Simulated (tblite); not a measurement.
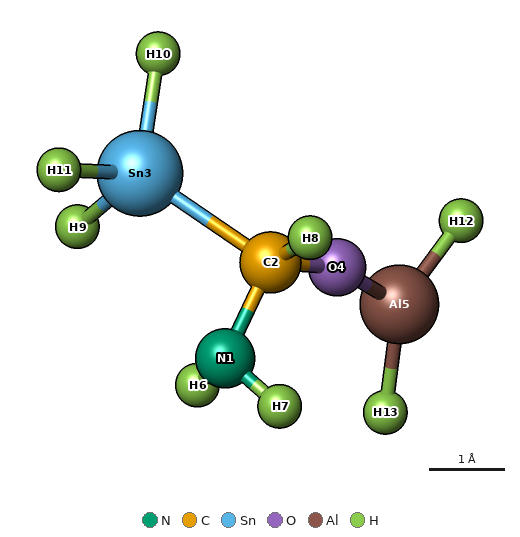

*The structure (ball-and-stick view, seen at a tilt; atoms are numbered from 1 in the order of the input). Sticks mark near contacts.*

# CH8AlNOSn: frequency calculation

CH8AlNOSn, SMILES N[CH]([SnH3])[O][AlH2], computed with GFN1-xTB, R-SCC (tblite 0.8.0).

The geometry was optimised with GFN1-xTB.

## Input (calc.py)
```python
# GFN1-xTB harmonic vibrations
import json
import numpy as np
from tblite.interface import Calculator
from tblite.interface import symbols_to_numbers
from ase.data import atomic_masses

symbols = list(map(str, np.loadtxt("geom.xyz", skiprows=2, usecols=0, dtype=str, ndmin=1)))
numbers = np.array(symbols_to_numbers(symbols))
positions = np.loadtxt("geom.xyz", skiprows=2, usecols=(1, 2, 3), ndmin=2) / 0.529177210903

xtb = Calculator("GFN1-xTB", numbers, positions, charge=0, uhf=0)
xtb.set("verbosity", 0)
xtb.set("accuracy", 0.01)
wfn = xtb.singlepoint()
h = 0.01  # bohr
n = positions.size
H, D = np.zeros((n, n)), np.zeros((n, 3))
for a in range(n):
    g, d = [], []
    for sign in (1, -1):
        x = positions.ravel().copy()
        x[a] += sign * h
        xtb.update(x.reshape(-1, 3))
        y = xtb.singlepoint()
        g.append(y.get('gradient').ravel())
        d.append(y.get('dipole'))
    H[a], D[a] = (g[0] - g[1]) / (2 * h), (d[0] - d[1]) / (2 * h)
mass = np.repeat(atomic_masses[numbers], 3)
H = (H + H.T) / 2 / np.sqrt(np.outer(mass, mass))
# project out translations and rotations
com = positions - atomic_masses[numbers] @ positions / atomic_masses[numbers].sum()
T = [np.tile(v, len(numbers)) for v in np.eye(3)] + [np.cross(com, v).ravel() for v in np.eye(3)]
U, sv, _ = np.linalg.svd((np.array(T) * np.sqrt(mass)).T)
Q = U[:, (sv > 1e-3 * sv.max()).sum():]
w, V = np.linalg.eigh(Q.T @ H @ Q)
freq = np.sign(w) * np.sqrt(np.abs(w)) * 5140.487
inten = (((Q @ V).T / np.sqrt(mass)) @ D) ** 2
inten = inten.sum(axis=1) * 974.88
print(f"E = {wfn.get('energy'):.8f} Eh, max gradient {np.abs(wfn.get('gradient')).max():.2e} Eh/bohr")
print("mode   frequency/cm^-1   IR/(km/mol)")
for i, (v, s) in enumerate(zip(freq, inten), 1):
    print(f"{i:4d} {v:14.2f} {s:14.3f}")
zpe = freq[freq > 0].sum() / 2 / 219474.63
print(f"imaginary modes: {(freq < -10).sum()}, zero-point energy {zpe:.6f} Eh = {zpe * 627.5095:.4f} kcal/mol")
out = {k: np.asarray(wfn.get(k)).tolist() for k in ("energy", "gradient", "charges", "dipole", "orbital-energies", "orbital-occupations")}
out.update(symbols=symbols, positions=(positions * 0.529177210903).tolist(), frequencies=freq.tolist(), intensities=inten.tolist(), zpe=zpe)
json.dump(out, open("results.json", "w"))
```

## File geom.xyz
```
13

N     -1.221486    -0.158968    -1.123781
C      0.104056    -0.496411    -0.657983
Sn    -0.367867    -1.665406     1.081763
O      0.872499     0.646463    -0.375460
Al     1.357215     2.232838    -0.039876
H     -1.613438     0.502521    -0.463285
H     -1.138870     0.315986    -2.019943
H      0.592716    -1.095269    -1.433186
H     -1.283116    -0.706317     2.112376
H      0.920352    -2.213870     2.017615
H     -1.316756    -3.006514     0.754491
H      2.780787     2.286292     0.450605
H      0.334508     3.323955    -0.288535
```

Run as:
```bash
python calc.py
```

## Log
```
E = -18.14604541 Eh, max gradient 6.90e-05 Eh/bohr
mode   frequency/cm^-1   IR/(km/mol)
   1          35.12          1.048
   2          43.50          3.000
   3          65.08          0.583
   4          86.26          1.510
   5         111.91          2.946
   6         219.76         21.732
   7         300.94        108.526
   8         352.12         56.501
   9         389.10         88.212
  10         468.66          9.776
  11         513.12        316.921
  12         547.09        168.651
  13         579.77        117.218
  14         632.35        149.272
  15         668.63       1013.491
  16         726.43        238.409
  17         748.23        119.594
  18         761.95        113.246
  19         977.45        214.463
  20        1058.03         18.481
  21        1098.99         74.029
  22        1135.29        477.819
  23        1279.14         55.344
  24        1354.71          2.389
  25        1560.07         58.732
  26        1725.50        481.262
  27        1793.53        699.404
  28        1857.83        182.911
  29        1878.98        976.863
  30        1901.68        935.350
  31        2986.51         60.110
  32        3376.70          6.933
  33        3467.58          4.260
imaginary modes: 0, zero-point energy 0.079057 Eh = 49.6090 kcal/mol
```

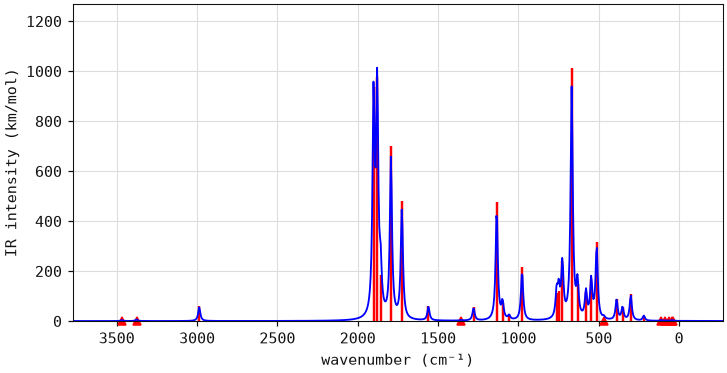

*Harmonic infrared spectrum, unscaled: sticks (degenerate modes added up, dark ones marked on the axis) with a Lorentzian envelope of 16 cm⁻¹ full width, scaled to the tallest stick.*

33 modes from 35 to 3468 cm⁻¹, none imaginary. The strongest line is at 669 cm⁻¹ (1013 km/mol).

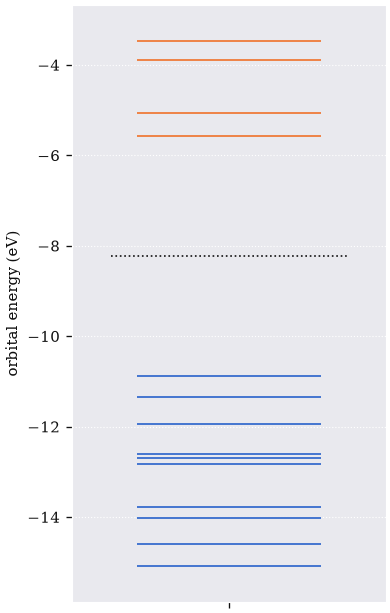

*Orbital energies near the frontier; the dotted line parts filled from empty levels, and levels within 0.02 eV of each other stand side by side.*

Highest filled −10.87 eV, lowest empty −5.58 eV, 5.29 eV apart.

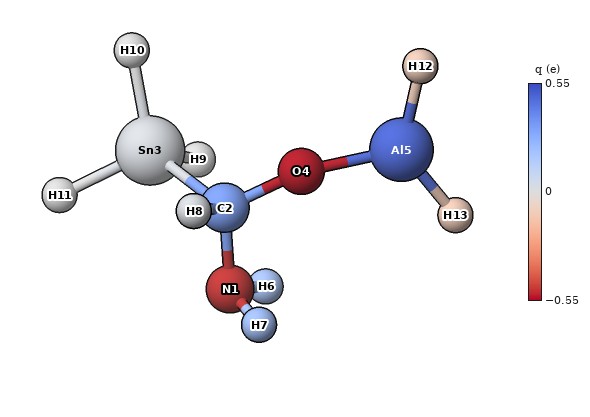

*Mulliken charges, as the colour of each atom (ball-and-stick view, seen at a tilt; atoms are numbered from 1 in the order of the input).*

By element: N −0.49, C +0.32, Sn +0.02, O −0.52, Al +0.47 and H −0.11 to +0.20 e.

## Key numbers

| quantity | value |
| --- | --- |
| outcome | converged |
| total energy | −18.146045 hartree |
| basis functions | 46 |
| largest force | 0.005 eV/Å |
| HOMO | −10.87 eV |
| LUMO | −5.58 eV |
| zero-point energy | 0.079057 hartree |
| dipole moment | 2.97 D |
| wavenumbers, lowest and highest | 35 and 3468 cm⁻¹ |
| hardware | 1 thread of Intel Xeon @ 2.50GHz (Skylake/Cascade Lake), 189 GiB of memory available, shared host |
| wall time | 2.3 s |
| peak memory | 0.069 GiB |
